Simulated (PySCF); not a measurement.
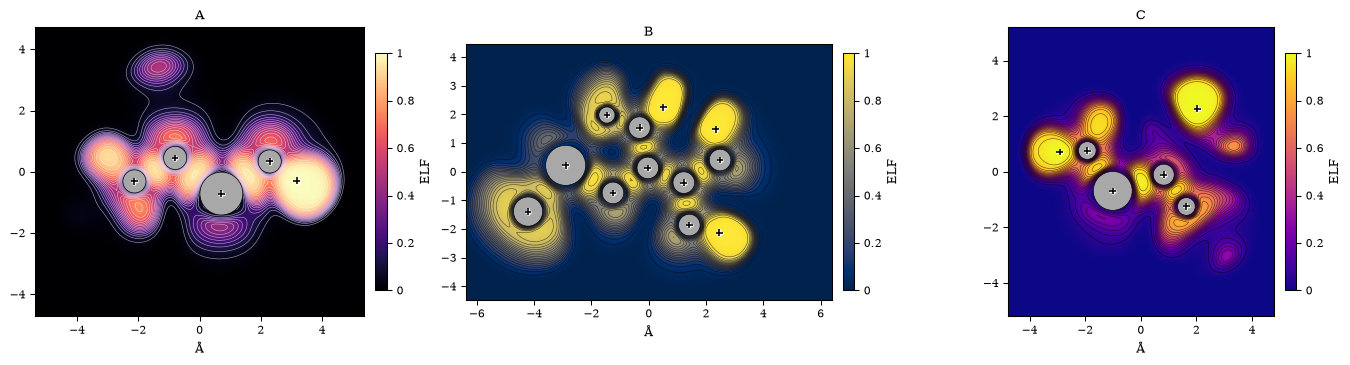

The ELF of 3 systems, each on a plane through atoms (crosses mark nuclei in the plane; grey discs cover the cores).

All numbers below come from PBE0/pcSseg-1, SCF density, gas phase, non-relativistic (PySCF).

System 1: C6H16Si2, the plane of atoms C1, Si2 and C3. Geometry: GFN2-xTB.

```xyz
24

C    -3.2194    0.8509    0.7562
Si   -2.1077   -0.5612    0.1527
C    -0.7989    0.1532   -1.0328
C     0.0841   -0.9409   -1.6552
C     1.2697   -1.1937   -0.7317
C     1.9340    0.1528   -0.4267
C     2.8875    0.0687    0.7567
Si    0.4539    1.3405   -0.2168
H    -2.6353    1.6435    1.2137
H    -3.7828    1.2902   -0.0614
H    -3.9331    0.4964    1.4925
H    -1.4874   -1.2219    1.3106
H    -2.9188   -1.5603   -0.5637
H    -1.3415    0.6655   -1.8312
H     0.4619   -0.6012   -2.6240
H    -0.4781   -1.8617   -1.8263
H     1.9777   -1.8933   -1.1837
H     0.9089   -1.6385    0.1989
H     2.5149    0.4491   -1.3067
H     3.6662   -0.6725    0.5763
H     3.3661    1.0301    0.9315
H     2.3522   -0.2145    1.6609
H     0.1822    1.6342    1.1942
H     0.6319    2.6044   -0.9429
```

System 2: C6H11ClOSi (SMILES CC(C)=C(C=O)C[SiH2]Cl), the plane of atoms C2, C4 and C5. Geometry: GFN2-xTB.

```yaml
atoms:
  - { symbol: C, position_ang: [-2.3617, -0.6865, 0.8176] }
  - { symbol: C, position_ang: [-1.2605, 0.0465, 0.1275] }
  - { symbol: C, position_ang: [-1.7033, 1.2516, -0.6367] }
  - { symbol: C, position_ang: [0.0539, -0.2861, 0.1528] }
  - { symbol: C, position_ang: [0.5749, -1.4371, 0.8369] }
  - { symbol: O, position_ang: [1.7645, -1.7055, 0.8624] }
  - { symbol: C, position_ang: [1.0945, 0.5295, -0.5488] }
  - { symbol: Si, position_ang: [2.8861, -0.0877, -0.2737] }
  - { symbol: Cl, position_ang: [3.9056, 1.3955, -1.3153] }
  - { symbol: H, position_ang: [-3.0474, -1.0887, 0.0709] }
  - { symbol: H, position_ang: [-2.0197, -1.4994, 1.4479] }
  - { symbol: H, position_ang: [-2.9275, 0.0130, 1.4331] }
  - { symbol: H, position_ang: [-1.2966, 2.1553, -0.1817] }
  - { symbol: H, position_ang: [-1.3272, 1.2184, -1.6585] }
  - { symbol: H, position_ang: [-2.7864, 1.3306, -0.6592] }
  - { symbol: H, position_ang: [-0.1262, -2.1077, 1.3502] }
  - { symbol: H, position_ang: [1.0179, 1.5717, -0.2293] }
  - { symbol: H, position_ang: [0.8852, 0.5385, -1.6221] }
  - { symbol: H, position_ang: [3.4079, 0.1219, 1.0707] }
  - { symbol: H, position_ang: [3.2610, -1.2632, -1.0475] }
```

System 3: C3H12N2O2Si2, the plane of atoms C3, Si6 and N7. Geometry: GFN2-xTB.

```yaml
atoms:
  - { symbol: C, position_ang: [-1.0979, -0.0402, 1.9130] }
  - { symbol: N, position_ang: [-1.2559, -0.8539, 0.9688] }
  - { symbol: C, position_ang: [-0.9551, -0.5326, -0.3666] }
  - { symbol: O, position_ang: [-0.8620, 0.8435, -0.6976] }
  - { symbol: C, position_ang: [-2.1098, 1.4754, -0.8447] }
  - { symbol: Si, position_ang: [0.7671, -1.2865, -0.7781] }
  - { symbol: N, position_ang: [1.0775, -0.7977, -2.3929] }
  - { symbol: O, position_ang: [1.8347, -0.7607, 0.3209] }
  - { symbol: Si, position_ang: [2.4180, 0.1691, 1.5167] }
  - { symbol: H, position_ang: [-0.7704, 0.9950, 1.7962] }
  - { symbol: H, position_ang: [-1.3091, -0.3827, 2.9155] }
  - { symbol: H, position_ang: [-1.7166, -1.0165, -0.9927] }
  - { symbol: H, position_ang: [-2.6784, 1.0245, -1.6685] }
  - { symbol: H, position_ang: [-2.7113, 1.4089, 0.0686] }
  - { symbol: H, position_ang: [-1.9092, 2.5221, -1.0708] }
  - { symbol: H, position_ang: [0.7917, -2.7358, -0.6634] }
  - { symbol: H, position_ang: [1.9879, -0.9623, -2.7901] }
  - { symbol: H, position_ang: [0.7103, 0.0874, -2.7065] }
  - { symbol: H, position_ang: [2.0589, 1.5657, 1.2723] }
  - { symbol: H, position_ang: [1.8576, -0.3212, 2.7750] }
  - { symbol: H, position_ang: [3.8630, -0.0356, 1.4245] }
```

Match each panel to its system.

Answer. Panel A is system 1, C6H16Si2: the plane holds C, Si and H. C–C (1.54 Å): the ELF peaks at about 0.95 between the atoms: localised, covalent bonding. Panel B is system 2, C6H11ClOSi: the plane holds C, O, Si, Cl and H. C–O (1.22 Å): the ELF peaks at about 0.90 between the atoms (a short, multiple covalent bond). Panel C is system 3, C3H12N2O2Si2: the plane holds N, C, Si and H.

Cost: 3 timed runs behind this (PBE0/pcSseg-1 NMR shielding; inputs of 20 to 24 atoms) needed 1.8 to 2 min of wall time each, on one thread of Arm Neoverse N1. The hosts were shared with other jobs, which can slow a run.
